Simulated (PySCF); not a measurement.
# Geometry relaxation of BNH4

System: BNH4.
Method: B3LYP/def2-TZVP, RKS (PySCF 2.14.0).

The geometry comes from this level: PBE0-D4/def2-TZVP symmetrised. Figures and captions count atoms from 1; the log counts them from 0 in places.

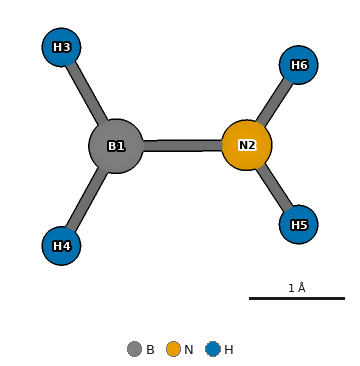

The input geometry (ball-and-stick view, seen on its broad side; atoms are numbered from 1 in the order of the input). Bond lengths as drawn: B–H 1.20 Å, B–N 1.38 Å and H–N 1.01 Å.

## Summary

```csv
quantity,value
outcome,converged
total energy,−82.081608 hartree
basis functions,86
HOMO,−8.42 eV
LUMO,−0.02 eV
zero-point energy,0.047944 hartree
dipole moment,1.97 D
"wavenumbers, lowest and highest",630 and 3663 cm⁻¹
hardware,"1 thread of Arm Neoverse N1, 24 GiB of memory available, shared host"
wall time,3.9 min
peak memory,1.2 GiB
```

## The input (calc.py)
```python
import numpy
from pyscf import gto, dft, symm
from pyscf.hessian import thermo
from pyscf.geomopt.geometric_solver import kernel as optimise

molecule = gto.Mole()
molecule.atom = '''
B     -0.151938    -0.751660    -0.020162
N      0.122362     0.605340     0.016238
H      0.201993    -1.440080     0.892931
H     -0.735794    -1.200714    -0.963767
H     -0.145252     1.241649    -0.715323
H      0.608337     1.049297     0.776775
'''
molecule.spin = 0
molecule.verbose = 3
molecule.max_memory = 1860
molecule.basis = 'def2-tzvp'
molecule.charge = 0
molecule.build()

calc0 = dft.RKS(molecule)
calc0.xc = 'b3lyp'
calc0.conv_tol = 1e-10
calc0.grids.level = 4
converged, mol_eq = optimise(calc0, maxsteps=80)
print('converged:', converged)
print(mol_eq.tostring())

calc0.reset(mol_eq)
molecule = mol_eq
calc0.kernel()
energy = calc0.e_tot
print('E = %.10f Eh' % energy)
hess = calc0.Hessian().kernel()
modes = thermo.harmonic_analysis(molecule, hess)
print('frequencies (1/cm)', numpy.round(modes['freq_wavenumber'], 1))
symm.geom.TOLERANCE = 1e-3  # for the symmetry number
th = thermo.thermo(calc0, modes['freq_au'], 298.15, 101325)
thermo.dump_thermo(molecule, th)
```

Launch command:
```bash
OMP_NUM_THREADS=1 python calc.py
```

## The program's output
```
#|     Arguments passed to driver run_optimizer():      |#
customengine              <pyscf.geomopt.geometric_solver.PySCFEngine object>
maxiter                   80
----------------------------------------------------------
Custom engine selected.
Bonds will be generated from interatomic distances less than 1.20 times sum of covalent radii
18 internal coordinates being used (instead of 18 Cartesians)
Internal coordinate system (atoms numbered from 1):
Distance 1-2
Distance 1-3
Distance 1-4
Distance 2-5
Distance 2-6
Angle 2-1-4
Angle 3-1-4
Angle 1-2-6
Angle 5-2-6
Out-of-Plane 1-2-3-4
Out-of-Plane 2-1-5-6
Dihedral 3-1-2-5
Dihedral 3-1-2-6
Dihedral 4-1-2-5
Dihedral 4-1-2-6
Translation-X 1-6
Translation-Y 1-6
Translation-Z 1-6
Rotation-A 1-6
Rotation-B 1-6
Rotation-C 1-6
<class 'geometric.internal.Distance'> : 5
<class 'geometric.internal.Angle'> : 4
<class 'geometric.internal.OutOfPlane'> : 2
<class 'geometric.internal.Dihedral'> : 4
<class 'geometric.internal.TranslationX'> : 1
<class 'geometric.internal.TranslationY'> : 1
<class 'geometric.internal.TranslationZ'> : 1
<class 'geometric.internal.RotationA'> : 1
<class 'geometric.internal.RotationB'> : 1
<class 'geometric.internal.RotationC'> : 1
> ===== Optimization Info: ====
> Job type: Energy minimization
> Maximum number of optimization cycles: 80
> Initial / maximum trust radius (Angstrom): 0.100 / 0.300
> Convergence Criteria:
> Will converge when all 5 criteria are reached:
>  |Delta-E| < 1.00e-06
>  RMS-Grad  < 3.00e-04
>  Max-Grad  < 4.50e-04
>  RMS-Disp  < 1.20e-03
>  Max-Disp  < 1.80e-03
> === End Optimization Info ===

Geometry optimization cycle 1
Cartesian coordinates (Angstrom)
 Atom        New coordinates             dX        dY        dZ
   B  -0.151938  -0.751660  -0.020162    0.000000  0.000000  0.000000
   N   0.122362   0.605340   0.016238    0.000000  0.000000  0.000000
   H   0.201993  -1.440080   0.892931    0.000000  0.000000  0.000000
   H  -0.735794  -1.200714  -0.963767    0.000000  0.000000  0.000000
   H  -0.145252   1.241649  -0.715323    0.000000  0.000000  0.000000
   H   0.608337   1.049297   0.776775    0.000000  0.000000  0.000000

WARN: Mole.unit (angstrom) is changed to Bohr

converged SCF energy = -82.0815838677874
--------------- RKS_Scanner gradients ---------------
         x                y                z
0 B     0.0007549126     0.0037351969     0.0001000889
1 N    -0.0001622788    -0.0008069604    -0.0000204887
2 H     0.0006189563    -0.0008672362     0.0014759731
3 H    -0.0008915160    -0.0004817450    -0.0015121703
4 H     0.0001387152    -0.0008652676     0.0005679428
5 H    -0.0004581852    -0.0007134624    -0.0006108595
----------------------------------------------
cycle 1: E = -82.0815838678  dE = -82.0816  norm(grad) = 0.00490096
Step    0 : Gradient = 2.001e-03/3.812e-03 (rms/max) Energy = -82.0815838678
Hessian Eigenvalues: 2.30000e-02 2.80404e-02 2.83452e-02 ... 4.66784e-01 4.66785e-01 4.82131e-01

Geometry optimization cycle 2
Cartesian coordinates (Angstrom)
 Atom        New coordinates             dX        dY        dZ
   B  -0.152089  -0.753846  -0.019666   -0.000151 -0.002186  0.000496
   N   0.122127   0.605929   0.015592   -0.000235  0.000589 -0.000646
   H   0.199739  -1.442017   0.889387   -0.002254 -0.001937 -0.003544
   H  -0.734009  -1.202531  -0.959766    0.001785 -0.001817  0.004001
   H  -0.144680   1.245007  -0.715405    0.000572  0.003358 -0.000082
   H   0.608581   1.051257   0.776519    0.000244  0.001960 -0.000256
converged SCF energy = -82.0816070819551
--------------- RKS_Scanner gradients ---------------
         x                y                z
0 B     0.0002318864     0.0002750395     0.0003404101
1 N    -0.0002030825    -0.0001205344    -0.0003412199
2 H    -0.0000266750    -0.0002018901     0.0000211083
3 H    -0.0000330921     0.0000086383    -0.0000655690
4 H     0.0000513116     0.0001292660     0.0000509747
5 H    -0.0000197016    -0.0000899570    -0.0000052060
----------------------------------------------
cycle 2: E = -82.081607082  dE = -2.32142e-05  norm(grad) = 0.000703799
Step    1 : Displace = 3.300e-03/4.743e-03 (rms/max) Trust = 1.000e-01 (=) Grad = 2.873e-04/4.953e-04 (rms/max) E (change) = -82.0816070820 (-2.321e-05) Quality = 0.999
Hessian Eigenvalues: 2.30000e-02 2.80404e-02 2.83452e-02 ... 4.64289e-01 4.69133e-01 4.75718e-01

Geometry optimization cycle 3
Cartesian coordinates (Angstrom)
 Atom        New coordinates             dX        dY        dZ
   B  -0.152883  -0.754096  -0.021071   -0.000794 -0.000251 -0.001405
   N   0.122714   0.605685   0.016794    0.000587 -0.000244  0.001202
   H   0.200040  -1.439338   0.889014    0.000301  0.002679 -0.000373
   H  -0.734547  -1.203353  -0.960488   -0.000538 -0.000822 -0.000722
   H  -0.144902   1.243341  -0.715225   -0.000222 -0.001666  0.000180
   H   0.609203   1.051521   0.777602    0.000622  0.000265  0.001083
converged SCF energy = -82.0816067105958
--------------- RKS_Scanner gradients ---------------
         x                y                z
0 B    -0.0002344436    -0.0002308908    -0.0003609843
1 N     0.0001793925     0.0000713271     0.0003134814
2 H     0.0000150735     0.0002649213    -0.0000656298
3 H     0.0000327742    -0.0000597216     0.0000829722
4 H    -0.0000838738    -0.0001363188    -0.0001099763
5 H     0.0000916417     0.0000911640     0.0001406053
----------------------------------------------
cycle 3: E = -82.0816067106  dE = 3.71359e-07  norm(grad) = 0.000731135
Step    2 : Displace = 1.727e-03/2.727e-03 (rms/max) Trust = 1.414e-01 (+) Grad = 2.985e-04/4.885e-04 (rms/max) E (change) = -82.0816067106 (+3.714e-07) Quality = -0.198
Hessian Eigenvalues: 2.30000e-02 2.80404e-02 2.83452e-02 ... 4.68026e-01 4.69758e-01 4.83782e-01

Geometry optimization cycle 4
Cartesian coordinates (Angstrom)
 Atom        New coordinates             dX        dY        dZ
   B  -0.152495  -0.754026  -0.020362    0.000388  0.000071  0.000709
   N   0.122477   0.605790   0.016309   -0.000238  0.000105 -0.000485
   H   0.199847  -1.440804   0.889171   -0.000193 -0.001466  0.000156
   H  -0.734267  -1.202785  -0.960159    0.000280  0.000568  0.000328
   H  -0.144837   1.243950  -0.715318    0.000065  0.000609 -0.000093
   H   0.608893   1.051628   0.776980   -0.000310  0.000107 -0.000623
converged SCF energy = -82.0816079360165
--------------- RKS_Scanner gradients ---------------
         x                y                z
0 B    -0.0000363829    -0.0000303855    -0.0000579858
1 N     0.0000336228     0.0000329133     0.0000516695
2 H    -0.0000030529     0.0000346719    -0.0000181376
3 H     0.0000116065    -0.0000129996     0.0000264151
4 H    -0.0000150535    -0.0000251441    -0.0000194567
5 H     0.0000098611     0.0000014605     0.0000179757
----------------------------------------------
cycle 4: E = -82.081607936  dE = -1.22542e-06  norm(grad) = 0.000121222
Step    3 : Displace = 8.716e-04/1.487e-03 (rms/max) Trust = 8.636e-04 (-) Grad = 4.949e-05/7.490e-05 (rms/max) E (change) = -82.0816079360 (-1.225e-06) Quality = 1.000
Hessian Eigenvalues: 2.30000e-02 2.80404e-02 2.83452e-02 ... 4.68125e-01 4.69243e-01 4.83215e-01

Geometry optimization cycle 5
Cartesian coordinates (Angstrom)
 Atom        New coordinates             dX        dY        dZ
   B  -0.152447  -0.754050  -0.020257    0.000048 -0.000024  0.000105
   N   0.122415   0.605765   0.016206   -0.000062 -0.000025 -0.000103
   H   0.199852  -1.440995   0.889252    0.000005 -0.000191  0.000082
   H  -0.734255  -1.202705  -0.960159    0.000012  0.000080  0.000000
   H  -0.144809   1.244081  -0.715308    0.000029  0.000131  0.000010
   H   0.608822   1.051623   0.776854   -0.000071 -0.000005 -0.000126
converged SCF energy = -82.0816079654314
--------------- RKS_Scanner gradients ---------------
         x                y                z
0 B     0.0000002895     0.0000063457    -0.0000017750
1 N    -0.0000001516     0.0000024514    -0.0000012913
2 H     0.0000001077    -0.0000008298     0.0000003903
3 H    -0.0000001758    -0.0000049611     0.0000013657
4 H     0.0000014654     0.0000012177     0.0000023082
5 H    -0.0000009271    -0.0000037009    -0.0000005158
----------------------------------------------
cycle 5: E = -82.0816079654  dE = -2.94149e-08  norm(grad) = 1.01165e-05
```

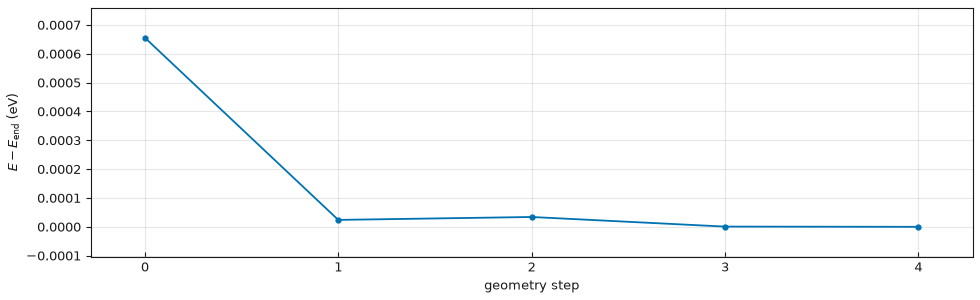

Progress of the relaxation, step by step (steps are counted from 0). After 4 geometry steps the energy has fallen by 0.001 eV. Largest force component: 0.19 eV/Å at the start, 0.00033 eV/Å at the end. The largest moves after the best rigid fit, 0.004 Å, are those of H3 and H4. Largest moves by element: H 0.004 Å, B 0.002 Å. N stays in place. Among the contacts that change: B1–H3 1.197 → 1.193 Å. (Atoms are counted from 1 in the order of the input.)

```
Step    4 : Displace = 1.398e-04/2.064e-04 (rms/max) Trust = 1.221e-03 (+) Grad = 4.130e-06/6.596e-06 (rms/max) E (change) = -82.0816079654 (-2.941e-08) Quality = 0.995
Hessian Eigenvalues: 2.30000e-02 2.80404e-02 2.83452e-02 ... 4.68125e-01 4.69243e-01 4.83215e-01
Converged! =D

converged: True
B          -0.15244663       -0.75404992       -0.02025688
N           0.12241457        0.60576461        0.01620584
H           0.19985184       -1.44099535        0.88925236
H          -0.73425520       -1.20270466       -0.96015911
H          -0.14480879        1.24408113       -0.71530785
H           0.60882173        1.05162327        0.77685422
converged SCF energy = -82.0816079654308
E = -82.0816079654 Eh
frequencies (1/cm) [ 630.3  750.4  856.7 1018.9 1140.6 1157.8 1365.5 1649.7 2579.4 2656.6
 3576.2 3663. ]
temperature 298.1500 [K]
pressure 101325.00 [Pa]
Rotational constants [GHz] 139.63335 27.78149 23.17132
Symmetry number 2
Zero-point energy (ZPE) 0.04794 [Eh]   125877.432 [J/mol]
                           tot       elec      trans        rot        vib
Entropy [J/mol/K]       227.982      0.000    150.677     72.980      4.325
Cv [J/mol/K]             38.622      0.000     12.472     12.472     13.679
Cp [J/mol/K]             46.936      0.000     20.786     12.472     13.679
Internal energy [J/mol]                      3718.434   3718.434 126896.509
Internal energy [Eh]   -82.03044  -82.08161
Enthalpy [J/mol]                             6197.391   3718.434 126896.509
Enthalpy [Eh]          -82.02950
Gibbs free energy [J/mol]                  -38726.833 -18040.673 125606.933
Gibbs free energy [Eh] -82.05539
```

## Trajectory as extended XYZ (Å, eV, eV/Å), 5 frames, from step=0 to step=4
```
6
Properties=species:S:1:pos:R:3:forces:R:3 step=0 energy=-2233.55368
B    -0.1519   -0.7517   -0.0202   -0.0388  -0.1921  -0.0051
N     0.1224    0.6053    0.0162    0.0083   0.0415   0.0011
H     0.2020   -1.4401    0.8929   -0.0318   0.0446  -0.0759
H    -0.7358   -1.2007   -0.9638    0.0458   0.0248   0.0778
H    -0.1453    1.2416   -0.7153   -0.0071   0.0445  -0.0292
H     0.6083    1.0493    0.7768    0.0236   0.0367   0.0314
6
Properties=species:S:1:pos:R:3:forces:R:3 step=1 energy=-2233.55431
B    -0.1521   -0.7538   -0.0197   -0.0119  -0.0141  -0.0175
N     0.1221    0.6059    0.0156    0.0104   0.0062   0.0175
H     0.1997   -1.4420    0.8894    0.0014   0.0104  -0.0011
H    -0.7340   -1.2025   -0.9598    0.0017  -0.0004   0.0034
H    -0.1447    1.2450   -0.7154   -0.0026  -0.0066  -0.0026
H     0.6086    1.0513    0.7765    0.0010   0.0046   0.0003
6
Properties=species:S:1:pos:R:3:forces:R:3 step=2 energy=-2233.55430
B    -0.1529   -0.7541   -0.0211    0.0121   0.0119   0.0186
N     0.1227    0.6057    0.0168   -0.0092  -0.0037  -0.0161
H     0.2000   -1.4393    0.8890   -0.0008  -0.0136   0.0034
H    -0.7345   -1.2034   -0.9605   -0.0017   0.0031  -0.0043
H    -0.1449    1.2433   -0.7152    0.0043   0.0070   0.0057
H     0.6092    1.0515    0.7776   -0.0047  -0.0047  -0.0072
6
Properties=species:S:1:pos:R:3:forces:R:3 step=3 energy=-2233.55434
B    -0.1525   -0.7540   -0.0204    0.0019   0.0016   0.0030
N     0.1225    0.6058    0.0163   -0.0017  -0.0017  -0.0027
H     0.1998   -1.4408    0.8892    0.0002  -0.0018   0.0009
H    -0.7343   -1.2028   -0.9602   -0.0006   0.0007  -0.0014
H    -0.1448    1.2439   -0.7153    0.0008   0.0013   0.0010
H     0.6089    1.0516    0.7770   -0.0005  -0.0001  -0.0009
6
Properties=species:S:1:pos:R:3:forces:R:3 step=4 energy=-2233.55434
B    -0.1524   -0.7540   -0.0203    0.0000  -0.0003   0.0001
N     0.1224    0.6058    0.0162    0.0000  -0.0001   0.0001
H     0.1999   -1.4410    0.8893    0.0000   0.0000   0.0000
H    -0.7343   -1.2027   -0.9602    0.0000   0.0003  -0.0001
H    -0.1448    1.2441   -0.7153   -0.0001  -0.0001  -0.0001
H     0.6088    1.0516    0.7769    0.0000   0.0002   0.0000
```

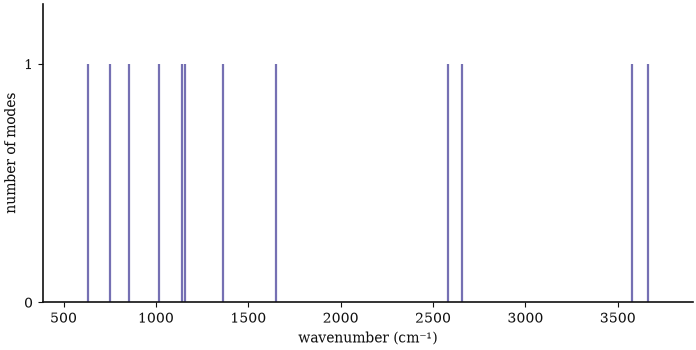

Harmonic vibrational wavenumbers from the force constants; neighbouring modes closer than 14 cm⁻¹ are counted in one stick. 12 modes from 630 to 3663 cm⁻¹, none imaginary.

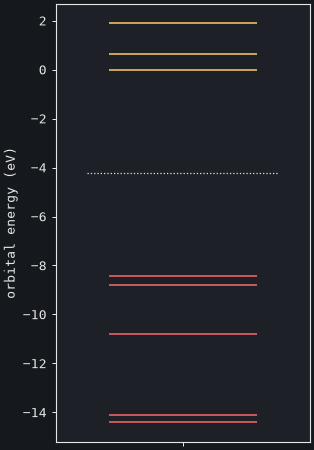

Orbital energies near the frontier; the dotted line parts filled from empty levels, and levels within 0.02 eV of each other stand side by side. Highest filled −8.42 eV, lowest empty −0.02 eV, 8.40 eV apart.
